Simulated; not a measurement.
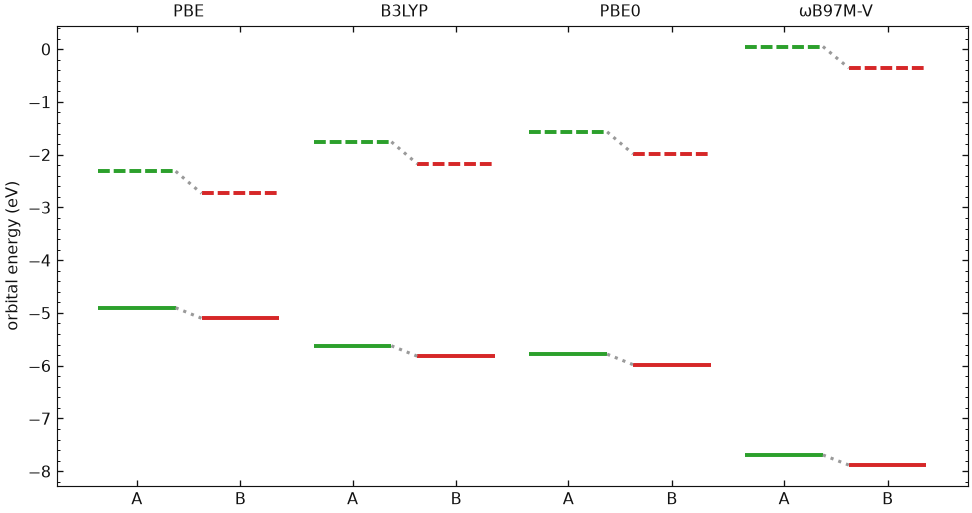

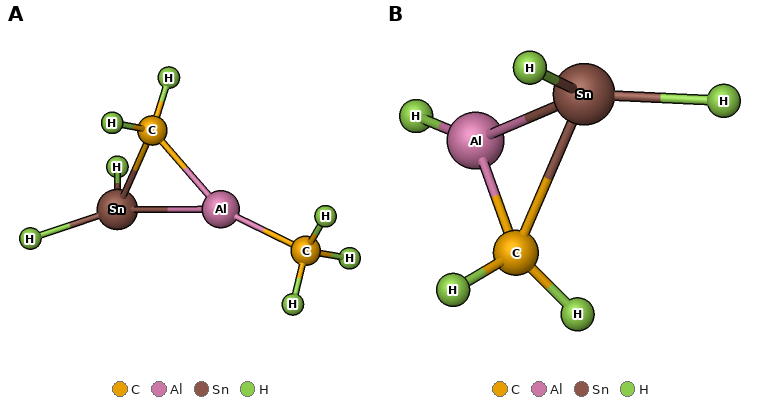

One change: A, C₂H₇AlSn (SMILES [CH3][Al]1[CH2][SnH2]1), becomes B, CH₅AlSn (SMILES [CH2]1[AlH][SnH2]1). CH₃ on Al is replaced by H. HOMO (solid) and LUMO (dashed) computed in def2-TZVPP at PBE0-D4/def2-TZVP geometries, both minima by their frequencies, gas phase. Empty levels above zero depend strongly on the basis.

**What does the change do to HOMO and LUMO?**

PBE: the HOMO falls by 0.20 eV, the LUMO falls by 0.42 eV, and the separation goes from 2.59 to 2.37 eV. B3LYP: the HOMO falls by 0.20 eV, the LUMO falls by 0.42 eV, and the separation goes from 3.87 to 3.65 eV. PBE0: the HOMO falls by 0.20 eV, the LUMO falls by 0.42 eV, and the separation goes from 4.21 to 4.00 eV. ωB97M-V: the HOMO falls by 0.19 eV, the LUMO falls by 0.41 eV, and the separation goes from 7.74 to 7.53 eV.

**Do the functionals agree on the effect?**

They agree on the direction for both levels; the HOMO shift lies between −0.20 and −0.19 eV and the LUMO shift between −0.42 and −0.41 eV, while the separations themselves differ by up to 5.2 eV between functionals.

Note: core potentials past krypton; spin-orbit coupling is left out, and with Sn it can shift these values.
